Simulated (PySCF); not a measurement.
# B2PLYP/cc-pVDZ run of C5H8 (spiropentane)

Aim: the energy change on altering one bond length of C5H8 (spiropentane) at B2PLYP/cc-pVDZ, from 2 runs. 

The calculation is run with PySCF 2.14.0.

2 further runs of the same task are left out: 2 set aside as unsound or not needed.

### 1 The molecule

C5H8 has 13 atoms, charge 0, and is taken as a singlet. SMILES: `C1CC12CC2`. The coordinates come from a GFN2-xTB relaxation.

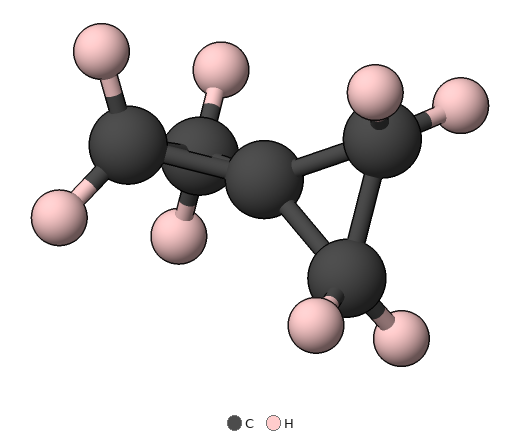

Viewed from a chosen angle; carbon dark grey, hydrogen pink.

### 2 A single-point energy at B2PLYP/cc-pVDZ

input.py

```python
from pyscf import gto, dft, mp

mol = gto.M(
    atom='''
C     -1.197519     0.534320     2.467094
C     -1.931073    -1.778761     0.951572
C      0.000718     0.001002     0.000926
C      2.585164    -0.133188    -1.050102
C      0.544298     1.378158    -2.367751
H     -0.101648     0.263371     4.169189
H     -2.540264     2.067984     2.592496
H     -3.767547    -1.800985     0.058355
H     -1.329895    -3.607525     1.632478
H      3.200856    -1.877311    -1.915804
H      4.082281     0.886508    -0.107147
H     -0.212046     0.650538    -4.119830
H      0.666695     3.415888    -2.311475
''',
    unit='bohr',
    basis='cc-pvdz',
    verbose=3,
    charge=0,
    max_memory=1860,
)

ks = dft.RKS(mol)
ks.xc = '0.53*HF + 0.47*B88, 0.73*LYP'
ks.grids.level = 5
ks.conv_tol = 1e-10
ks.kernel()
if not ks.converged:
    ks = ks.newton().run(ks.mo_coeff, ks.mo_occ)

pt = mp.MP2(ks, frozen=5).run()
e_final = ks.e_tot + 0.27 * pt.e_corr
print('PT2 part  %.8f' % (0.27 * pt.e_corr))
print('E(%s) = %.9f' % ('B2PLYP', e_final))
```

Run with:

```sh
$ OMP_NUM_THREADS=1 python input.py
```

Output:

```text
converged SCF energy = -194.816373471525
E(RMP2) = -195.655210411703  E_corr = -0.83883694017784
E(SCS-RMP2) = -195.644899074779  E_corr = -0.828525603254101
PT2 part  -0.22648597
E(B2PLYP) = -195.042859445
```

It took 38 s on 1 thread of Intel Xeon at 2.70GHz, shared host; peak memory 0.59 GiB.

### 3 The distorted shape at the same level

input.py

```python
from pyscf import gto, dft, mp

mol = gto.M(
    atom='''
C     -0.147793     0.288630     1.541864
C     -0.535973    -0.935400     0.739884
C      0.486287     0.006410     0.236824
C      1.853917    -0.064600    -0.319356
C      0.773937     0.735170    -1.016626
H      0.432117     0.145250     2.442574
H     -0.858343     1.100210     1.608224
H     -1.993700    -0.953040     0.030880
H     -0.217843    -1.903140     1.100204
H      2.179727    -0.987550    -0.777466
H      2.646157     0.475000     0.179634
H      0.373697     0.350130    -1.943786
H      0.838707     1.813490    -0.986846
''',
    max_memory=1860,
    basis='cc-pvdz',
    spin=0,
    verbose=3,
)

myscf = dft.RKS(mol)
myscf.xc = '0.53*HF + 0.47*B88, 0.73*LYP'
myscf.conv_tol = 1e-10
myscf.grids.level = 5
myscf.kernel()
if not myscf.converged:
    myscf = myscf.newton().run(myscf.mo_coeff, myscf.mo_occ)

pt = mp.MP2(myscf, frozen=5).run()
etot = myscf.e_tot + 0.27 * pt.e_corr
print('PT2 part  %.8f' % (0.27 * pt.e_corr))
print('E(%s) = %.9f' % ('B2PLYP', etot))
```

Run with:

```sh
$ OMP_NUM_THREADS=1 python input.py
```

Output:

```text
converged SCF energy = -194.738749256127
E(RMP2) = -195.593396557621  E_corr = -0.854647301494307
E(SCS-RMP2) = -195.584627857158  E_corr = -0.845878601031144
PT2 part  -0.23075477
E(B2PLYP) = -194.969504028
```

Run time: 46 s. Hardware: 1 thread of Intel Xeon at 2.70GHz, shared host; peak memory 0.59 GiB.

### 4 Outcome

Level: B2PLYP/cc-pVDZ, 5 core orbitals frozen.

```
                                                         quantity          value
                                        first shape: total energy  -195.04286 Eh
                            first shape: dipole moment (SCF part)         0.00 D
                   first shape: HOMO energy (SCF part's orbitals)       -8.80 eV
                   first shape: LUMO energy (SCF part's orbitals)        3.43 eV
                 first shape: HOMO–LUMO gap (SCF part's orbitals)       12.22 eV
                                    distorted shape: total energy  -194.96950 Eh
                        distorted shape: dipole moment (SCF part)         0.75 D
               distorted shape: HOMO energy (SCF part's orbitals)       -8.75 eV
               distorted shape: LUMO energy (SCF part's orbitals)        1.42 eV
             distorted shape: HOMO–LUMO gap (SCF part's orbitals)       10.18 eV
energy change with the C2–H8 bond stretched from 1.081 to 1.621 Å       1.996 eV
```

In words: With the C2–H8 bond stretched from 1.081 to 1.621 Å the energy rises by 2.00 eV (193 kJ/mol). The first shape isn't relaxed at this level, so the change isn't measured from a minimum. Mulliken charges (first shape) run from -0.20 on C3 to +0.03 on H6; they depend strongly on the basis.
